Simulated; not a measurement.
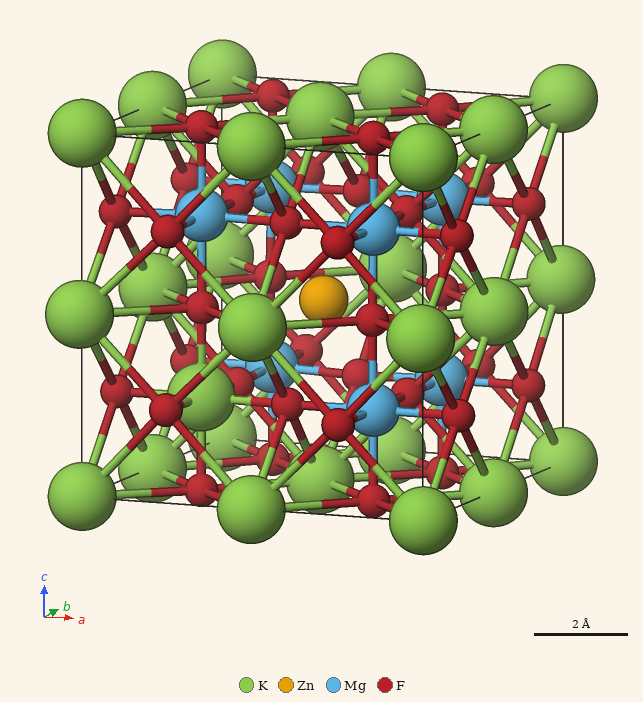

*The input geometry (ball-and-stick view of the cell of the calculation, seen slightly off an axis).*

# Geometry relaxation of K₈ZnMg₇F₂₄ (part 1 of 2)

System: K₈ZnMg₇F₂₄ (defect cell, 40 atoms in the cell).
Method: DFT, PBEsol, PAW, plane waves.

### The input
```yaml
crystal:
  lattice:
    - [7.982544, 0.000000, 0.000000]
    - [0.000000, 7.982544, 0.000000]
    - [0.000000, 0.000000, 7.982544]
  atoms:
    - { symbol: K, position: [0.000244, 0.002899, 0.001555] }
    - { symbol: K, position: [0.993753, 0.999725, 0.502977] }
    - { symbol: K, position: [0.002298, 0.499052, 0.997779] }
    - { symbol: K, position: [0.005345, 0.495544, 0.497723] }
    - { symbol: K, position: [0.497234, 0.999369, 0.999093] }
    - { symbol: K, position: [0.498373, 0.005014, 0.499789] }
    - { symbol: K, position: [0.494448, 0.496931, 0.000801] }
    - { symbol: K, position: [0.245712, 0.253543, 0.250855] }
    - { symbol: Zn, position: [0.502763, 0.503337, 0.495285] }
    - { symbol: Mg, position: [0.250400, 0.246813, 0.753089] }
    - { symbol: Mg, position: [0.249097, 0.752150, 0.255127] }
    - { symbol: Mg, position: [0.251482, 0.744053, 0.750795] }
    - { symbol: Mg, position: [0.752383, 0.248065, 0.250466] }
    - { symbol: Mg, position: [0.750932, 0.253717, 0.747580] }
    - { symbol: Mg, position: [0.748244, 0.744853, 0.253537] }
    - { symbol: Mg, position: [0.752744, 0.748453, 0.750046] }
    - { symbol: F, position: [0.247461, 0.251735, 0.994796] }
    - { symbol: F, position: [0.248997, 0.251071, 0.498005] }
    - { symbol: F, position: [0.250583, 0.753583, 0.998969] }
    - { symbol: F, position: [0.245372, 0.745941, 0.502380] }
    - { symbol: F, position: [0.752541, 0.248977, 0.999555] }
    - { symbol: F, position: [0.748993, 0.249401, 0.497144] }
    - { symbol: F, position: [0.750386, 0.746288, 0.996465] }
    - { symbol: F, position: [0.748617, 0.751319, 0.498488] }
    - { symbol: F, position: [0.001402, 0.249511, 0.250764] }
    - { symbol: F, position: [0.998905, 0.245228, 0.746764] }
    - { symbol: F, position: [0.001030, 0.749966, 0.252277] }
    - { symbol: F, position: [0.002786, 0.748887, 0.752724] }
    - { symbol: F, position: [0.503471, 0.244986, 0.249256] }
    - { symbol: F, position: [0.497628, 0.249480, 0.748549] }
    - { symbol: F, position: [0.503941, 0.748512, 0.246570] }
    - { symbol: F, position: [0.505735, 0.751128, 0.754791] }
    - { symbol: F, position: [0.247089, 0.999103, 0.256474] }
    - { symbol: F, position: [0.251301, 0.001835, 0.747730] }
    - { symbol: F, position: [0.251941, 0.497796, 0.247908] }
    - { symbol: F, position: [0.249133, 0.501489, 0.750686] }
    - { symbol: F, position: [0.751057, 0.002221, 0.248754] }
    - { symbol: F, position: [0.750043, 0.000458, 0.750894] }
    - { symbol: F, position: [0.748354, 0.502382, 0.251447] }
    - { symbol: F, position: [0.746568, 0.500861, 0.753455] }
  symmetry: { detect: false }
kpoints:
  mp_grid: { grid: [1, 1, 1], shift: [0.25, 0.25, 0.25] }
hamiltonian:
  xc: pbesol
scf:
  occupations: { method: fermi_dirac, width: 0.01 }
relax:
  f_tol: 0.03
  max_steps: 80
  escape_saddle: false
  adjacent_minimum: "off"
output:
  forces: true
  eigenvalues: true
  populations: true
```

Run as:
```bash
dft run in.yaml --threads 8 --pin off --max-ram 13300MiB --runs-dir r --events-out ev --progress --plain
```

### Output
```
Pseudopotentials: kind: paw
Functional definition: PBEsol
  exchange = pbesol_x
  correlation = pbesol_c
Crystal: 40 atoms, lattice volume = 508.656 Å³
Basis set: ecut = 420 eV, 9843 PW (Γ), exchange–correlation on 108×108×108 points (8 copies of the dense FFT grid, shifted against one another)
Bands: 201, of which v1, the nominal top of the filled ones, is band 161 counted from 1 (160 counted from 0)
Symmetry: 1 space group operations
k-points: 1
Non-local potential: K, projectors of the file, l = 0: 3, l = 1: 2, l = 2: 2
Non-local potential: Zn, projectors of the file, l = 0: 2, l = 1: 2, l = 2: 3, l = 3: 1
Non-local potential: Mg, projectors of the file, l = 0: 3, l = 1: 2, l = 2: 1
Non-local potential: F, projectors of the file, l = 0: 2, l = 1: 2, l = 2: 1
PAW form: soft (Blöchl's): semilocal exchange-correlation on the pseudo side does not see the compensation charge
PAW frozen core: K, regenerated for the run's functional, and the local potential with it (the file was generated under x = pbe(κ = 0.804, μ = 0.2195149727645171), c = pbe(β = 0.06672455060314922))
PAW frozen core: Zn, regenerated for the run's functional, and the local potential with it (the file was generated under x = pbe(κ = 0.804, μ = 0.2195149727645171), c = pbe(β = 0.06672455060314922))
PAW frozen core: Mg, regenerated for the run's functional, and the local potential with it (the file was generated under x = pbe(κ = 0.804, μ = 0.2195149727645171), c = pbe(β = 0.06672455060314922))
PAW frozen core: F, regenerated for the run's functional, and the local potential with it (the file was generated under x = pbe(κ = 0.804, μ = 0.2195149727645171), c = pbe(β = 0.06672455060314922))
PAW one-centre angular grid: K, 110 points (default); XC on 64 Gauss nodes
PAW one-centre angular grid: Zn, 590 points (default); XC on 64 Gauss nodes
PAW one-centre angular grid: Mg, 110 points (default); XC on 64 Gauss nodes
PAW one-centre angular grid: F, 110 points (default); XC on 64 Gauss nodes
Initial density: superposition of atomic densities (neutral atoms: chi_scale 0, normalization atom), corrected by the library's trained network
Initial wavefunctions: pseudopotential atomic-orbital guess
Functional: x = pbesol(κ = 0.804, μ = 0.12345679012345678), c = pbesol(β = 0.046)
SCF iter   1: F=—  HF=-48054.896091 eV  |F-HF|=—  |Δ(HF+E_count)|=         —  Δρ=1.41e-2  dr2=1.51e0  ethr=1.77e-3  ⟨swp⟩=6.0  Hψ=841  notcnv=0  defer=16
preconditioner: auto → Resta (q_TF=auto, 2.528 Å⁻¹)  ε∞=3.2  [insulator: Δε(μ)=1.409 eV  Ē_g=18.308 eV  σ=0.010 eV  W_gap=1.00  n_scr=146 (ndim 8)  ℏωp=26.9 eV  f_vac=0.036  D(μ)=0.00/eV (n_scr^D=0)  ε∞_Penn≈3.2]
SCF iter   2: F=—  HF=-48054.448302 eV  |F-HF|=—  |Δ(HF+E_count)|=   4.48e-1  Δρ=5.67e-3  dr2=3.54e-1  ethr=4.70e-4  ⟨swp⟩=3.0  Hψ=317  notcnv=0  defer=35
SCF iter   3: F=—  HF=-48054.340139 eV  |F-HF|=—  |Δ(HF+E_count)|=   1.08e-1  Δρ=2.81e-3  dr2=4.62e-2  ethr=1.10e-4  ⟨swp⟩=3.0  Hψ=317  notcnv=0  defer=36
SCF iter   4: F=—  HF=-48054.326604 eV  |F-HF|=—  |Δ(HF+E_count)|=   1.35e-2  Δρ=1.10e-3  dr2=7.22e-3  ethr=1.44e-5  ⟨swp⟩=3.0  Hψ=298  notcnv=0  defer=36
SCF iter   5: F=—  HF=-48054.327204 eV  |F-HF|=—  |Δ(HF+E_count)|=   6.00e-4  Δρ=9.52e-4  dr2=5.88e-3  ethr=2.24e-6  ⟨swp⟩=3.0  Hψ=368  notcnv=0  defer=35
SCF iter   6: F=—  HF=-48054.325857 eV  |F-HF|=—  |Δ(HF+E_count)|=   1.35e-3  Δρ=3.13e-4  dr2=9.24e-4  ethr=1.83e-6  ⟨swp⟩=2.0  Hψ=248  notcnv=0  defer=35
SCF iter   7: F=—  HF=-48054.325670 eV  |F-HF|=—  |Δ(HF+E_count)|=   1.87e-4  Δρ=1.21e-4  dr2=8.98e-5  ethr=2.87e-7  ⟨swp⟩=2.0  Hψ=243  notcnv=0  defer=35
SCF iter   8: F=—  HF=-48054.325672 eV  |F-HF|=—  |Δ(HF+E_count)|=   1.92e-6  Δρ=7.45e-5  dr2=3.73e-5  ethr=6.99e-9  ⟨swp⟩=12.0  Hψ=1178  notcnv=0
SCF iter   9: F=-48054.325663 eV  HF=-48054.325666 eV  |F-HF|=2.43e-6  |Δ(HF+E_count)|=   5.99e-6  Δρ=2.21e-5  dr2=3.55e-6  ethr=6.99e-9  ⟨swp⟩=4.0  Hψ=603  notcnv=0
SCF 1 converged in 9 iterations: F = -48054.325663 eV  dr2 = 3.55e-6
  greatest PAW one-centre occupation: 1.000 electrons in one spin orbital (limit 2), on the Mg atom at site 9 (counted from 0), in its partial waves of l = 0
relax step   1: F+E_penalty+E_count = -48054.32566335 eV  Δ(F+E_penalty+E_count) = +0.000e0 eV  max|allowed force component| = 6.651e0 eV/Å  Δτ_max = 0.0000 Å  (9 SCF iters, dr2 threshold 2.25e-5 eV, accepted)
Initial density: handed on by an earlier stage of this run
Initial wavefunctions: those handed on with the density
iter 1 solved again at ethr=4.81e-4 eV; its pass at ethr=3.10e-3 eV (dr2=1.55e0 eV) is discarded
SCF iter   1: F=—  HF=-48058.665191 eV  |F-HF|=—  |Δ(HF+E_count)|=         —  Δρ=2.34e-2  dr2=1.55e0  ethr=4.81e-4  ⟨swp⟩=1.0  Hψ=718  notcnv=0  defer=30
preconditioner: auto → Resta (q_TF=auto, 2.528 Å⁻¹)  ε∞=3.1  [insulator: Δε(μ)=2.750 eV  Ē_g=18.496 eV  σ=0.010 eV  W_gap=1.00  n_scr=146 (ndim 8)  ℏωp=26.9 eV  f_vac=0.033  D(μ)=0.00/eV (n_scr^D=0)  ε∞_Penn≈3.1]
SCF iter   2: F=—  HF=-48058.101232 eV  |F-HF|=—  |Δ(HF+E_count)|=   5.64e-1  Δρ=1.01e-2  dr2=2.72e-1  ethr=4.81e-4  ⟨swp⟩=3.0  Hψ=276  notcnv=0  defer=30
SCF iter   3: F=—  HF=-48058.005009 eV  |F-HF|=—  |Δ(HF+E_count)|=   9.62e-2  Δρ=2.40e-3  dr2=1.37e-2  ethr=8.44e-5  ⟨swp⟩=3.0  Hψ=322  notcnv=0  defer=35
SCF iter   4: F=—  HF=-48058.000320 eV  |F-HF|=—  |Δ(HF+E_count)|=   4.69e-3  Δρ=8.25e-4  dr2=2.40e-3  ethr=4.25e-6  ⟨swp⟩=2.0  Hψ=297  notcnv=0  defer=35
SCF iter   5: F=—  HF=-48058.000877 eV  |F-HF|=—  |Δ(HF+E_count)|=   5.57e-4  Δρ=4.13e-4  dr2=5.79e-4  ethr=7.44e-7  ⟨swp⟩=2.0  Hψ=314  notcnv=0  defer=35
SCF iter   6: F=—  HF=-48058.000762 eV  |F-HF|=—  |Δ(HF+E_count)|=   1.15e-4  Δρ=1.18e-4  dr2=7.15e-5  ethr=1.80e-7  ⟨swp⟩=3.0  Hψ=303  notcnv=0  defer=35
SCF iter   7: F=-48058.000757 eV  HF=-48058.000756 eV  |F-HF|=9.18e-7  |Δ(HF+E_count)|=   5.92e-6  Δρ=3.54e-5  dr2=1.01e-5  ethr=2.22e-8  ⟨swp⟩=10.0  Hψ=893  notcnv=0
SCF 2 converged in 7 iterations: F = -48058.000757 eV  dr2 = 1.01e-5
relax step   2: F+E_penalty+E_count = -48058.00075730 eV  Δ(F+E_penalty+E_count) = -3.675e0 eV  max|allowed force component| = 2.575e0 eV/Å  Δτ_max = 0.1957 Å  (7 SCF iters, dr2 threshold 1.00e-4 eV, accepted)
preconditioner: auto → Resta (q_TF=auto, 2.528 Å⁻¹)  ε∞=3.1  [insulator: Δε(μ)=3.899 eV  Ē_g=18.483 eV  σ=0.010 eV  W_gap=1.00  n_scr=146 (ndim 8)  ℏωp=26.9 eV  f_vac=0.039  D(μ)=0.00/eV (n_scr^D=0)  ε∞_Penn≈3.1]
relax step   3: F+E_penalty+E_count = -48059.27557261 eV  Δ(F+E_penalty+E_count) = -1.275e0 eV  max|allowed force component| = 7.504e-1 eV/Å  Δτ_max = 0.1949 Å  (7 SCF iters, dr2 threshold 1.00e-4 eV, accepted)
preconditioner: auto → Resta (q_TF=auto, 2.528 Å⁻¹)  ε∞=3.1  [insulator: Δε(μ)=4.599 eV  Ē_g=18.551 eV  σ=0.010 eV  W_gap=1.00  n_scr=146 (ndim 8)  ℏωp=26.9 eV  f_vac=0.046  D(μ)=0.00/eV (n_scr^D=0)  ε∞_Penn≈3.1]
relax step   4: F+E_penalty+E_count = -48059.80705636 eV  Δ(F+E_penalty+E_count) = -5.315e-1 eV  max|allowed force component| = 6.860e-1 eV/Å  Δτ_max = 0.1964 Å  (7 SCF iters, dr2 threshold 4.78e-5 eV, accepted)
preconditioner: auto → Resta (q_TF=auto, 2.528 Å⁻¹)  ε∞=3.1  [insulator: Δε(μ)=5.182 eV  Ē_g=18.650 eV  σ=0.010 eV  W_gap=1.00  n_scr=146 (ndim 8)  ℏωp=26.9 eV  f_vac=0.055  D(μ)=0.00/eV (n_scr^D=0)  ε∞_Penn≈3.1]
relax step   5: F+E_penalty+E_count = -48059.97217084 eV  Δ(F+E_penalty+E_count) = -1.651e-1 eV  max|allowed force component| = 1.383e0 eV/Å  Δτ_max = 0.1953 Å  (7 SCF iters, dr2 threshold 4.00e-5 eV, accepted)
preconditioner: auto → Resta (q_TF=auto, 2.528 Å⁻¹)  ε∞=3.1  [insulator: Δε(μ)=4.647 eV  Ē_g=18.633 eV  σ=0.010 eV  W_gap=1.00  n_scr=146 (ndim 8)  ℏωp=26.9 eV  f_vac=0.054  D(μ)=0.00/eV (n_scr^D=0)  ε∞_Penn≈3.1]
relax step   6: F+E_penalty+E_count = -48060.57287996 eV  Δ(F+E_penalty+E_count) = -6.007e-1 eV  max|allowed force component| = 3.925e-1 eV/Å  Δτ_max = 0.2000 Å  (7 SCF iters, dr2 threshold 1.00e-4 eV, accepted)
preconditioner: auto → Resta (q_TF=auto, 2.528 Å⁻¹)  ε∞=3.1  [insulator: Δε(μ)=5.106 eV  Ē_g=18.658 eV  σ=0.010 eV  W_gap=1.00  n_scr=146 (ndim 8)  ℏωp=26.9 eV  f_vac=0.056  D(μ)=0.00/eV (n_scr^D=0)  ε∞_Penn≈3.1]
relax step   7: F+E_penalty+E_count = -48061.02956329 eV  Δ(F+E_penalty+E_count) = -4.567e-1 eV  max|allowed force component| = 4.402e-1 eV/Å  Δτ_max = 0.2000 Å  (7 SCF iters, dr2 threshold 1.24e-5 eV, accepted)
preconditioner: auto → Resta (q_TF=auto, 2.528 Å⁻¹)  ε∞=3.1  [insulator: Δε(μ)=5.648 eV  Ē_g=18.682 eV  σ=0.010 eV  W_gap=1.00  n_scr=146 (ndim 8)  ℏωp=26.9 eV  f_vac=0.059  D(μ)=0.00/eV (n_scr^D=0)  ε∞_Penn≈3.1]
relax step   8: F+E_penalty+E_count = -48061.42164208 eV  Δ(F+E_penalty+E_count) = -3.921e-1 eV  max|allowed force component| = 4.528e-1 eV/Å  Δτ_max = 0.2000 Å  (7 SCF iters, dr2 threshold 1.56e-5 eV, accepted)
preconditioner: auto → Resta (q_TF=auto, 2.528 Å⁻¹)  ε∞=3.1  [insulator: Δε(μ)=5.876 eV  Ē_g=18.697 eV  σ=0.010 eV  W_gap=1.00  n_scr=146 (ndim 8)  ℏωp=26.9 eV  f_vac=0.064  D(μ)=0.00/eV (n_scr^D=0)  ε∞_Penn≈3.1]
SCF iter   4: F=—  HF=-48061.512100 eV  |F-HF|=—  |Δ(HF+E_count)|=   1.55e-3  Δρ=6.48e-4  dr2=1.45e-3  ethr=3.19e-6  ⟨swp⟩=2.0  Hψ=314  notcnv=0  defer=36
SCF iter   5: F=—  HF=-48061.512328 eV  |F-HF|=—  |Δ(HF+E_count)|=   2.28e-4  Δρ=3.11e-4  dr2=3.47e-4  ethr=4.49e-7  ⟨swp⟩=2.0  Hψ=384  notcnv=0  defer=36
SCF iter   6: F=-48061.512244 eV  HF=-48061.512243 eV  |F-HF|=1.48e-6  |Δ(HF+E_count)|=   8.51e-5  Δρ=7.32e-5  dr2=3.55e-5  ethr=3.11e-8  ⟨swp⟩=11.0  Hψ=1000  notcnv=0
SCF 9 converged in 6 iterations: F = -48061.512244 eV  dr2 = 3.55e-5
  greatest PAW one-centre occupation: 1.000 electrons in one spin orbital (limit 2), on the Mg atom at site 12 (counted from 0), in its partial waves of l = 0
relax step   9: F+E_penalty+E_count = -48061.51224442 eV  Δ(F+E_penalty+E_count) = -9.060e-2 eV  max|allowed force component| = 1.523e-1 eV/Å  Δτ_max = 0.2000 Å  (6 SCF iters, dr2 threshold 1.00e-4 eV, accepted)
SCF iter   1: F=—  HF=-48061.527425 eV  |F-HF|=—  |Δ(HF+E_count)|=         —  Δρ=3.46e-3  dr2=2.85e-2  ethr=1.00e-4  ⟨swp⟩=3.0  Hψ=373  notcnv=0  defer=36
preconditioner: auto → Resta (q_TF=auto, 2.528 Å⁻¹)  ε∞=3.1  [insulator: Δε(μ)=5.855 eV  Ē_g=18.710 eV  σ=0.010 eV  W_gap=1.00  n_scr=146 (ndim 8)  ℏωp=26.9 eV  f_vac=0.064  D(μ)=0.00/eV (n_scr^D=0)  ε∞_Penn≈3.1]
SCF iter   2: F=—  HF=-48061.518677 eV  |F-HF|=—  |Δ(HF+E_count)|=   8.75e-3  Δρ=1.58e-3  dr2=5.31e-3  ethr=8.84e-6  ⟨swp⟩=2.0  Hψ=316  notcnv=0  defer=36
SCF iter   3: F=—  HF=-48061.517321 eV  |F-HF|=—  |Δ(HF+E_count)|=   1.36e-3  Δρ=2.92e-4  dr2=2.21e-4  ethr=1.65e-6  ⟨swp⟩=2.0  Hψ=314  notcnv=0  defer=36
SCF iter   4: F=—  HF=-48061.518358 eV  |F-HF|=—  |Δ(HF+E_count)|=   1.04e-3  Δρ=1.32e-4  dr2=5.45e-5  ethr=6.86e-8  ⟨swp⟩=2.0  Hψ=324  notcnv=0  defer=36
SCF iter   5: F=—  HF=-48061.518356 eV  |F-HF|=—  |Δ(HF+E_count)|=   2.85e-6  Δρ=3.58e-5  dr2=5.41e-6  ethr=1.69e-8  ⟨swp⟩=2.0  Hψ=290  notcnv=0  defer=36
SCF iter   6: F=-48061.518355 eV  HF=-48061.518357 eV  |F-HF|=1.59e-6  |Δ(HF+E_count)|=   1.30e-6  Δρ=1.88e-5  dr2=1.28e-6  ethr=8.16e-10  ⟨swp⟩=12.0  Hψ=1003  notcnv=0
SCF 10 converged in 6 iterations: F = -48061.518355 eV  dr2 = 1.28e-6
relax step  10: F+E_penalty+E_count = -48061.51835524 eV  Δ(F+E_penalty+E_count) = -6.111e-3 eV  max|allowed force component| = 1.969e-2 eV/Å  Δτ_max = 0.0394 Å  (6 SCF iters, dr2 threshold 2.63e-6 eV, accepted)
iter 1 solved again at ethr=4.72e-10 eV; its pass at ethr=3.10e-3 eV (dr2=1.52e-6 eV) is discarded
SCF iter   1: F=—  HF=-48061.518252 eV  |F-HF|=—  |Δ(HF+E_count)|=         —  Δρ=2.29e-5  dr2=1.56e-6  ethr=4.72e-10  ⟨swp⟩=2.0  Hψ=584  notcnv=0
preconditioner: auto → Resta (q_TF=auto, 2.528 Å⁻¹)  ε∞=3.1  [insulator: Δε(μ)=5.857 eV  Ē_g=18.701 eV  σ=0.010 eV  W_gap=1.00  n_scr=146 (ndim 8)  ℏωp=26.9 eV  f_vac=0.064  D(μ)=0.00/eV (n_scr^D=0)  ε∞_Penn≈3.1]
SCF iter   2: F=—  HF=-48061.518356 eV  |F-HF|=—  |Δ(HF+E_count)|=   1.04e-4  Δρ=1.21e-5  dr2=5.05e-7  ethr=4.72e-10  ⟨swp⟩=3.0  Hψ=405  notcnv=0
SCF iter   3: F=—  HF=-48061.518356 eV  |F-HF|=—  |Δ(HF+E_count)|=   5.15e-8  Δρ=6.10e-6  dr2=1.88e-7  ethr=1.57e-10  ⟨swp⟩=2.0  Hψ=322  notcnv=0
SCF iter   4: F=-48061.518357 eV  HF=-48061.518357 eV  |F-HF|=3.28e-8  |Δ(HF+E_count)|=   1.27e-7  Δρ=4.12e-6  dr2=3.23e-8  ethr=3.11e-11  ⟨swp⟩=5.0  Hψ=740  notcnv=0
SCF 11 converged in 4 iterations: F = -48061.518357 eV  dr2 = 3.23e-8
relax step  11: F+E_penalty+E_count = -48061.51835653 eV  Δ(F+E_penalty+E_count) = -1.282e-6 eV  max|allowed force component| = 1.979e-2 eV/Å  Δτ_max = 0.0000 Å  (4 SCF iters, accepted)
```

Time and hardware: the PBEsol relaxation behind this (40 atoms in its input) needed 32 s of wall time on 8 threads of Intel Xeon Platinum 8259CL. The host was shared with other jobs. The program was a development build.
